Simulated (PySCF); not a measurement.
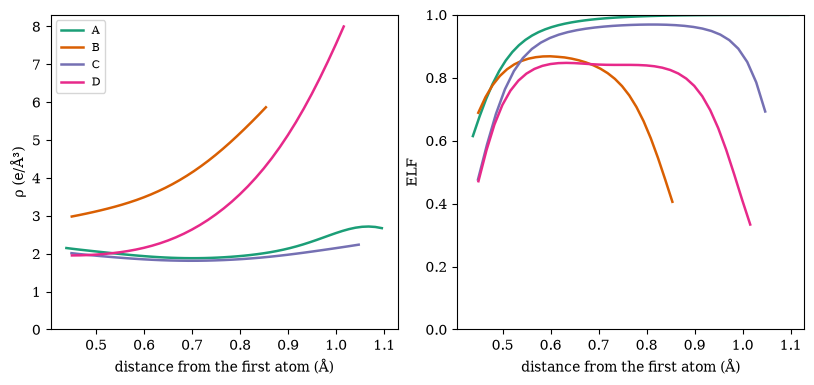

C4H5F3O2. Electron density and ELF along straight lines between neighbouring atoms. The curves leave out the atomic cores.

Geometry: PBE0-D3(BJ)/def2-SVP.

Method: PySCF, DFT single point, gas phase, functional wB97X.

```xyz
14

C    -2.4078    0.1031   -0.1650
C    -1.0727   -0.5709   -0.1692
O    -0.7860   -1.5748   -0.7567
O    -0.1965    0.1157    0.6070
C     1.1315   -0.3422    0.6357
C     1.9984    0.5637   -0.2110
F     2.0193    1.8102    0.2596
F     3.2515    0.1069   -0.2202
F     1.5612    0.6140   -1.4682
H    -3.1193   -0.4875   -0.7517
H    -2.7656    0.2224    0.8675
H    -2.3084    1.1110   -0.5938
H     1.4934   -0.3042    1.6721
H     1.2030   -1.3660    0.2416
```

### Which curve belongs to which contact (C–C, C–F, C–H and C–O)? The first atom named is at distance zero.

Curve A: C–H (1.10 Å): ρ at the midpoint is about 2 e/Å³; the ELF climbs to about 1 towards the hydrogen, as it does in any bond to H: an ordinary covalent bond to hydrogen. Curve B: C–O (1.20 Å): ρ is about 3.5 e/Å³ halfway; the ELF peaks at about 0.85 between the atoms; a multiple bond. Curve C: C–C (1.50 Å): ρ at the midpoint is about 1.8 e/Å³; the ELF peaks at about 0.95 between the atoms, as expected for localised, covalent bonding. Curve D: C–F (1.33 Å): ρ is about 2.4 e/Å³ halfway; the ELF peaks at about 0.85 between the atoms (a polar covalent bond).

A run of the PySCF calculation behind this (14 atoms in its input) took 49 s on one thread of Intel Xeon Platinum 8488C, with a peak memory of 1.5 GiB. The host was shared with other jobs, which can slow a run.
